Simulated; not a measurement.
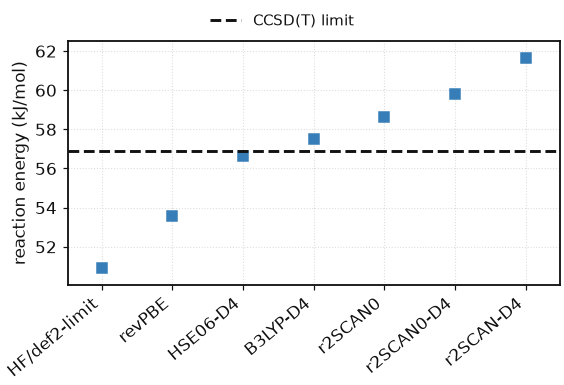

Electronic reaction energy of CH₅ClGeO (C[O][GeH2][Cl]) + H₂ ([H][H]) → CH₆GeO (C[O][GeH3]) + HCl (Cl) (SMILES in brackets) at several levels (functionals in def2-TZVPP unless a basis is named), isolated molecules at PBE0-D4 triple-zeta geometries, minima by their frequencies, no zero-point or thermal terms. The line is frozen-core CCSD(T) at the basis limit (MP2 extrapolated from triple and quadruple zeta, plus CCSD(T) less MP2 in a smaller set). No dispersion term is added to revPBE and r2SCAN0.

Question: What range do the values span, the line included?

Answer: From 50.9 kJ/mol (HF/def2-limit) to 61.6 kJ/mol (r2SCAN-D4).

Question: What do zero-point energy and temperature add?

Answer: Zero-point change 7.4 kJ/mol; at 298.15 K and 1 bar the CCSD(T) limit plus thermal terms gives an enthalpy of reaction of 61.3 and a free energy of 57.8 kJ/mol (harmonic PBE0-D4 modes, ideal gas).

Known limits of this run: no scalar relativity up to krypton; outer-core shells are correlated without core-valence functions, which makes the correlated values less sure; one conformer of each flexible molecule.
